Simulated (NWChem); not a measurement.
## Energy and gradient calculation, with input and output: C$_{3}$H$_{9}$AlO

- system: C$_{3}$H$_{9}$AlO, SMILES CC(C)=[O+][AlH3-]
- method: HF/3-21G, RHF (NWChem 7.3.0)

The geometry comes from this level: PBE0-D4/def2-TZVP.

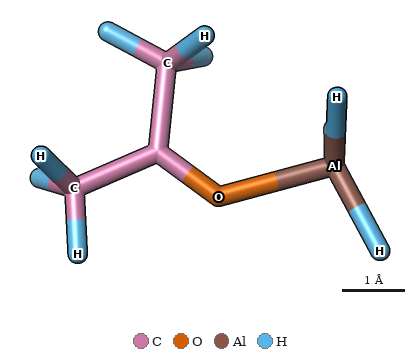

Figure 1. The structure as given in the input (stick view, seen at a tilt). Sticks mark near contacts. Bond lengths as drawn: Al–H 1.59 to 1.61 Å, Al–O 1.96 Å, C–C 1.48 Å, C–H 1.09 to 1.10 Å and C–O 1.23 Å.

### Input file
```python
from ase import Atoms
from ase.calculators.nwchem import NWChem

mol = Atoms(['C', 'C', 'C', 'O', 'Al', 'H', 'H', 'H', 'H', 'H', 'H', 'H', 'H', 'H'], positions=[
    [-1.639700, 1.002600, 0.764000],
    [-0.454200, 0.282400, 0.233800],
    [0.746000, 0.114900, 1.089300],
    [-0.482700, -0.165700, -0.911100],
    [0.926400, -1.141800, -1.851900],
    [-1.344600, 2.017500, 1.048400],
    [-1.980700, 0.512400, 1.680900],
    [-2.440800, 1.034000, 0.029100],
    [0.630600, 0.564400, 2.073200],
    [1.606500, 0.543400, 0.563400],
    [0.961700, -0.956100, 1.173800],
    [1.101900, -2.375200, -0.832500],
    [2.097900, -0.041400, -1.761400],
    [0.258800, -1.420900, -3.270300],
])

calc = NWChem(
    label='c3h9alo',
    theory='scf',
    memory='2200 mb',
    basis='3-21G',
    basispar='spherical bse',
    scf={'nopen': '0', 'rhf': None, 'thresh': '1e-08', 'maxiter': '80'},
)
mol.calc = calc

forces = mol.get_forces()
print("Total energy (eV):", round(mol.get_potential_energy(), 6))
print("forces (eV/A):")
for s, f in zip(mol.symbols, forces):
    print(f"{s:2s} {f[0]:10.5f} {f[1]:10.5f} {f[2]:10.5f}")
print("dipole (e A):", mol.get_dipole_moment().round(4))
```

### File c3h9alo.nwi
```
title "c3h9alo"

permanent_dir c3h9alo

scratch_dir c3h9alo

start c3h9alo

geometry units angstrom nocenter noautosym noautoz
  C  -1.6396999999999999e+00 1.0025999999999999e+00 7.6400000000000001e-01
  C  -4.5419999999999999e-01 2.8239999999999998e-01 2.3380000000000001e-01
  C  7.4600000000000000e-01 1.1490000000000000e-01 1.0892999999999999e+00
  O  -4.8270000000000002e-01 -1.6569999999999999e-01 -9.1110000000000002e-01
  Al 9.2640000000000000e-01 -1.1417999999999999e+00 -1.8519000000000001e+00
  H  -1.3446000000000000e+00 2.0175000000000001e+00 1.0484000000000000e+00
  H  -1.9806999999999999e+00 5.1239999999999997e-01 1.6809000000000001e+00
  H  -2.4407999999999999e+00 1.0340000000000000e+00 2.9100000000000001e-02
  H  6.3060000000000005e-01 5.6440000000000001e-01 2.0731999999999999e+00
  H  1.6065000000000000e+00 5.4339999999999999e-01 5.6340000000000001e-01
  H  9.6170000000000000e-01 -9.5609999999999995e-01 1.1738000000000000e+00
  H  1.1019000000000001e+00 -2.3752000000000000e+00 -8.3250000000000002e-01
  H  2.0979000000000001e+00 -4.1399999999999999e-02 -1.7614000000000001e+00
  H  2.5879999999999997e-01 -1.4209000000000001e+00 -3.2703000000000002e+00
end

memory 2200 mb

basis spherical bse noprint
   * library 3-21G
end

scf
  nopen 0
  rhf
  thresh 1e-08
  maxiter 80
end

task scf gradient
```

Machine: 1 thread of AMD EPYC (Zen 5), 16 GiB of memory available, shared host.

Launched with:
```bash
export ASE_NWCHEM_COMMAND="nwchem PREFIX.nwi > PREFIX.nwo"
python run.py
```

### Output
```
Total energy (eV): -11788.573347
forces (eV/A):
C    -0.34972    0.36309    0.50831
C    -0.42814    0.21397    0.08922
C     0.54338   -0.09894    0.33054
O     0.41847   -0.38181   -0.50877
Al   -0.36247    0.07796   -0.18646
H    -0.12640   -0.23428   -0.13164
H     0.01939    0.10552   -0.27994
H     0.29614   -0.03389    0.22127
H     0.05538   -0.16208   -0.34257
H    -0.23032   -0.06022    0.30226
H    -0.05050    0.35430    0.12928
H     0.06397   -0.15751    0.09235
H     0.17000    0.09153   -0.00859
H    -0.01908   -0.07775   -0.21525
dipole (e A): [-0.5283  0.7279  1.2505]
```

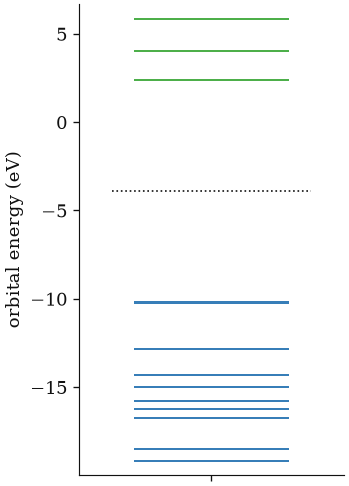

Figure 2. Orbital energies near the frontier; the dotted line parts filled from empty levels, and levels within 0.02 eV of each other stand side by side. Highest filled −10.20 eV, lowest empty 2.39 eV, 12.59 eV apart.

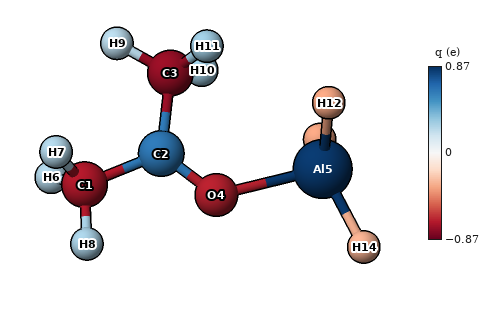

Figure 3. Mulliken charges, as the colour of each atom (ball-and-stick view, seen at a tilt; atoms are numbered from 1 in the order of the input). By element: C −0.75 to +0.62, O −0.67, Al +0.83 and H −0.34 to +0.31 e.

### Results in brief

```csv
quantity,value
outcome,converged
total energy,−433.222083 hartree
basis functions,67
largest force,0.761 eV/Å
HOMO,−10.20 eV
LUMO,2.39 eV
dipole moment,7.40 D
wall time,5.4 s
peak memory,0.099 GiB
```
